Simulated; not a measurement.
A series of calculations on BSiH₄O

## 1. Relaxation

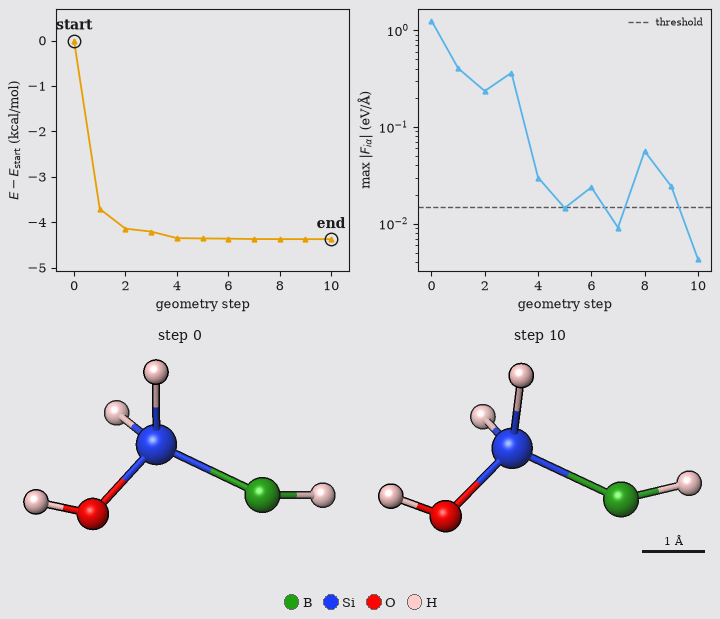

First and last geometry of a relaxation of BSiH$_{4}$O (multiplicity 2), with the history of the run. The picture is a ball-and-stick view, seen at a tilt.

The run was meant to prepare an end point of a later path (torsion) calculation, from a guessed geometry; whether the relaxed structure still is that end point isn't judged here.

Level of theory: UKS PBE0/def2-SVP.

The input:
```yaml
crystal:
  periodic: [false, false, false]
  atoms:
    - { symbol: B, position_ang: [-1.44818, -0.4261, -0.78934] }
    - { symbol: Si, position_ang: [0.14033, 0.27648, 0.01317] }
    - { symbol: O, position_ang: [1.01073, -1.01491, 0.54324] }
    - { symbol: H, position_ang: [-2.56725, -0.18099, -0.95998] }
    - { symbol: H, position_ang: [0.95524, 1.03811, -0.96281] }
    - { symbol: H, position_ang: [0.06216, 1.20195, 1.17249] }
    - { symbol: H, position_ang: [1.84696, -0.89454, 0.98322] }
magnetization:
  spin_polarized: true
  initial_magnetization: 1
basis:
  gaussian: { orbitals: def2-SVP }
hamiltonian:
  xc: pbe0
relax:
  f_tol: 0.015
  max_steps: 40
```

Run as
```bash
dft run input.yaml --threads 1 --pin off --max-ram 2048MiB --backend cpu --events-out ev --progress --plain --runs-dir out
```

**Did the run converge, and what did it change?**

It converged. The energy falls by 4.37 kcal/mol in 10 geometry steps. Largest force component: 1.3 eV/Å at the start, 0.0043 eV/Å at the end. The forces were under the threshold at step 5 (counted from 0), but the run went on from there. The largest move after the best rigid fit is that of H4, 0.23 Å. Largest moves by element: H 0.23 Å, B 0.18 Å, O 0.13 Å, Si 0.09 Å. Some distances before and after: B1–Si2 1.913 → 1.975 Å, B1–H4 1.158 → 1.203 Å, Si2–O3 1.645 → 1.671 Å, Si2–H5 1.482 → 1.504 Å. Among the angles between lasting bonds that change: B1–Si2–H6 120.8° → 108.7°, O3–Si2–H6 105.4° → 110.8°, Si2–O3–H7 120.9° → 115.8°. Among other motions, groups turn about B1–Si2 by about 35°. The run took 65 s on 1 thread of Arm Neoverse N1, on a shared host, peak memory 0.15 GiB.

## 2. Relaxation

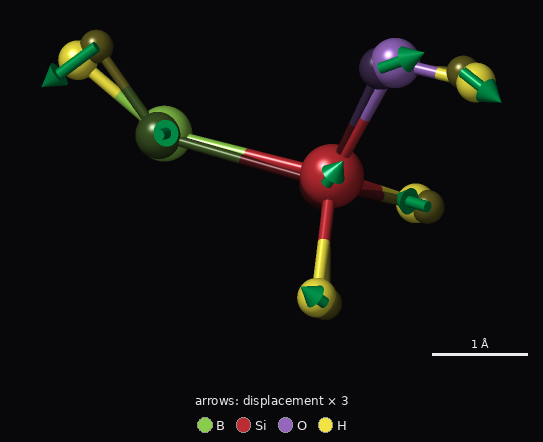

A relaxation of BSiH4O (multiplicity 2). The starting structure is drawn faded, the final one solid; green arrows show the displacements, magnified 3 times. The two geometries are superimposed by the best rigid fit.

A ball-and-stick model, seen at a tilt.

The run was meant to prepare an end point of a later path (torsion) calculation, from a guessed geometry; whether the relaxed structure still is that end point isn't judged here.

These are results of an electronic-structure code, UKS PBE0/def2-SVP, not measurements.

Input file:
```yaml
crystal:
  periodic: [false, false, false]
  atoms:
    - { symbol: B, position_ang: [-1.44818, -0.4261, -0.78934] }
    - { symbol: Si, position_ang: [0.14033, 0.27648, 0.01317] }
    - { symbol: O, position_ang: [-0.34627, 1.24642, 1.24958] }
    - { symbol: H, position_ang: [-2.56725, -0.18099, -0.95998] }
    - { symbol: H, position_ang: [1.00091, -0.80084, 0.55675] }
    - { symbol: H, position_ang: [1.09481, 1.09492, -0.77787] }
    - { symbol: H, position_ang: [0.28884, 1.7072, 1.78964] }
magnetization:
  spin_polarized: true
  initial_magnetization: 1
basis:
  gaussian: { orbitals: def2-SVP }
hamiltonian:
  xc: pbe0
relax:
  f_tol: 0.015
  max_steps: 40
```

Command:
```bash
dft run input.yaml --threads 1 --pin off --max-ram 2048MiB --backend cpu --events-out ev --progress --plain --runs-dir out
```

Q: Describe the change and its energy.

A: The largest move after the best rigid fit is that of H4, 0.25 Å. By element the largest moves are H 0.25 Å, O 0.19 Å, B 0.14 Å, Si 0.12 Å. Some distances before and after: B1–Si2 1.913 → 1.966 Å, B1–H4 1.158 → 1.201 Å, Si2–O3 1.645 → 1.674 Å, Si2–H5 1.482 → 1.501 Å. Among the angles between lasting bonds that change: B1–Si2–H6 120.8° → 105.8°, Si2–B1–H4 141.8° → 150.3°, B1–Si2–O3 106.6° → 114.5°. Among other motions, groups turn about B1–Si2 by about 25°. The energy falls by 6.06 kcal/mol in 5 geometry steps. The largest force component goes from 1.2 to 0.009 eV/Å.

## 3. Path

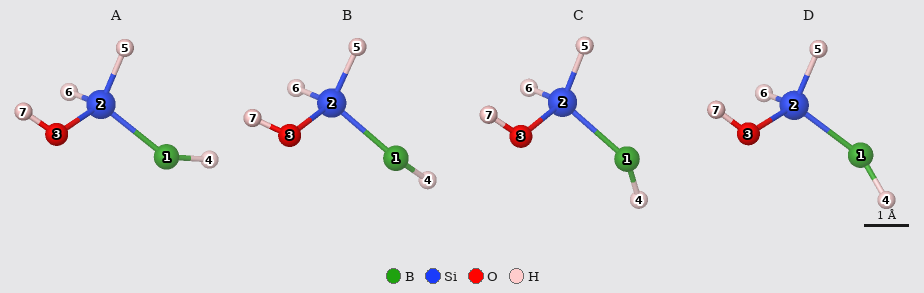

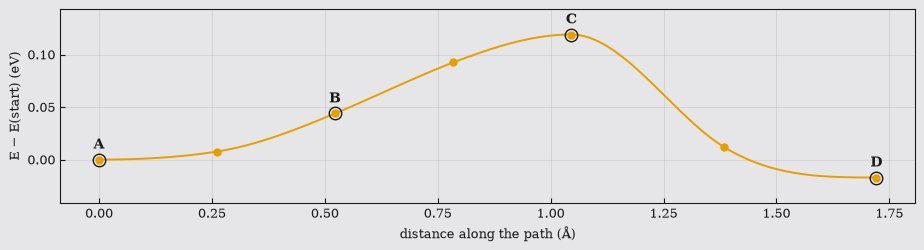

NEB run on BSiH4O (multiplicity 2). Images are numbered from 0 (start) to 6 (end). Frames A to D are images 0, 2, 4, 6. The picture is a ball-and-stick view, seen at a tilt.

Theory: UKS PBE0/def2-SVP. Set-up: 5 movable images; climbing image; force threshold 0.05 eV/Å; iteration limit 53; starting path through a guess of the saddle point.

**Read off the barrier and say what moves.**

The motion is a rotation about the B1–Si2 bond by about 175°. No bond forms or breaks between the ends. Among the angles between lasting bonds that change up to the highest image: B1–Si2–O3 110.5° → 102.7°, B1–Si2–H6 108.7° → 114.0°. Forward barrier 0.119 eV, backward barrier 0.136 eV, with image 4 at the top; the reaction energy is −0.017 eV. The band converged in 9 iterations. The largest component of the band force went from 3.9 to 0.03 eV/Å. The climbing image converged on the top of the path. Its vibrational analysis gives one imaginary mode (387i cm⁻¹), as a transition state must have.

The run took 4.7 min on 1 thread of Arm Neoverse N1, with other jobs on the host, peak memory 0.16 GiB.
